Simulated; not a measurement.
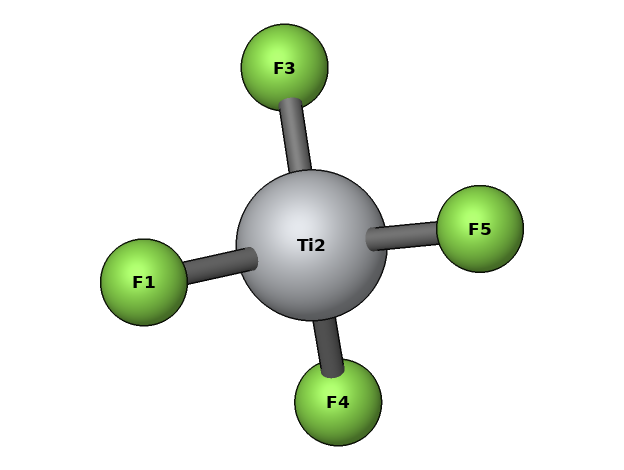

The questions are on Mulliken charges. The species is neutral and a spin singlet. The geometry was computed by an optimisation with PBE0-D4/def2-TZVP. No frequency run is at hand to confirm it as a minimum. Method: RKS PBE0-D4/def2-TZVP.

List the Mulliken charges.

```csv
atom,value (e)
F1,−0.42
Ti2,1.67
F3,−0.42
F4,−0.42
F5,−0.42
```

Mulliken values depend strongly on the basis set and can even reverse the polarity of a bond.

Cost: the PBE0-D4/def2-TZVP relaxation behind this (5 atoms in its input) took 7.5 s on one NVIDIA H100 GPU, with 2 threads of AMD EPYC 7R13. The host and GPU were shared with other jobs. The program was a development build.
